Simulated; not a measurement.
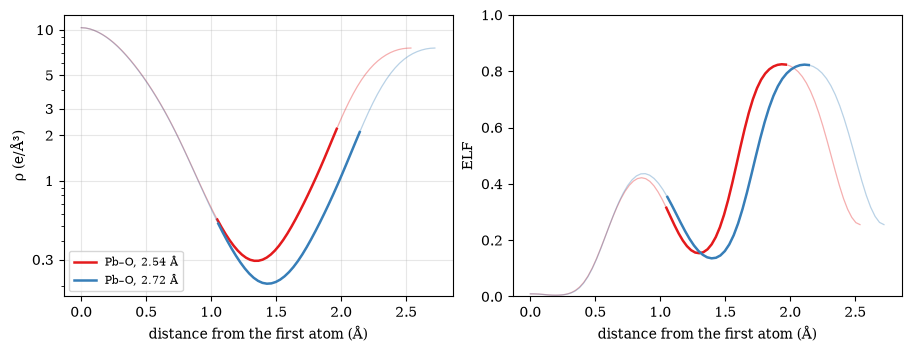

PbO. Valence electron density and ELF along straight lines between neighbouring atoms. Thin, pale parts lie inside the atomic spheres.

Space group I4/mmm; started from the rocksalt prototype, which need not be the ambient phase; changed on purpose from its base cell (epitaxial xy strain +4.4%); computed pressure about −4 GPa in this cell.

These are results of an electronic-structure code, DFT, HSE06, plane waves, PAW, not measurements.

Core electrons are frozen (PAW), and the valence fields are smoothed inside the atomic spheres.

> What can be read from the curves?

Pb–O (2.54 Å): ρ at the midpoint is about 0.31 e/Å³; the ELF is about 0.15 at the midpoint (no shared electron pair shows on this line).
Pb–O (2.72 Å): ρ at the midpoint is about 0.22 e/Å³; the ELF is about 0.15 at the midpoint: no shared electron pair shows on this line.

Cost: the HSE06 single point behind this (2 atoms in its input) needed 92 s of wall time on 4 threads (processor not recorded). Command: `dft run input.yaml --threads 4 --pin off --max-ram 3686MiB --backend cpu --events-out ev --progress --plain --runs-dir out`. The program was a development build.
